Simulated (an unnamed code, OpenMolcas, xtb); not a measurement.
## InSiH5 (SMILES [SiH3][InH2]): methods side by side

InSiH5 has 7 atoms, charge 0, and is taken as a singlet. As SMILES, `[SiH3][InH2]`. The shape is that of a PBE0-D4/def2-TZVP optimisation.

Quantity: the HOMO–LUMO gap, in eV. The values are calculated.

```
                               level                    kind     program  value (eV)
                            GFN2-xTB          semi-empirical         xtb        3.79
       HF/def2-TZVP (core potential)            Hartree–Fock     unnamed       10.01
    SVWN5/def2-TZVP (core potential)                     LDA  OpenMolcas        3.35
      PBE/def2-TZVP (core potential)                     GGA  OpenMolcas        3.48
    M06-L/def2-TZVP (core potential)                meta-GGA  OpenMolcas        4.01
    B3LYP/def2-TZVP (core potential)           global hybrid  OpenMolcas        4.77
    BHLYP/def2-TZVP (core potential)           global hybrid  OpenMolcas        6.80
CAM-B3LYP/def2-TZVP (core potential)  range-separated hybrid     unnamed        7.28
   B2PLYP/def2-TZVP (core potential)           double hybrid  OpenMolcas        6.97
```

The values span 3.35 to 10.01 eV. Orbital gaps aren't excitation energies, and those of double hybrids come from the SCF part alone; they tend to grow with the share of exact exchange.

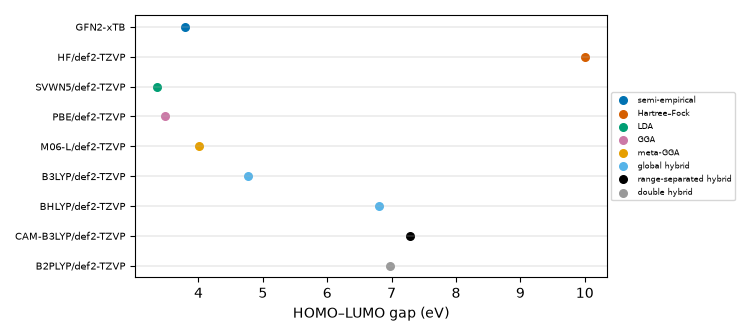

The values of the table, level by level.

Wall times with 7 atoms in the input: unnamed code (2 runs), 4.8 to 12 s each on one thread of Arm Neoverse V2. The hosts were shared, and the unnamed code was a development build.
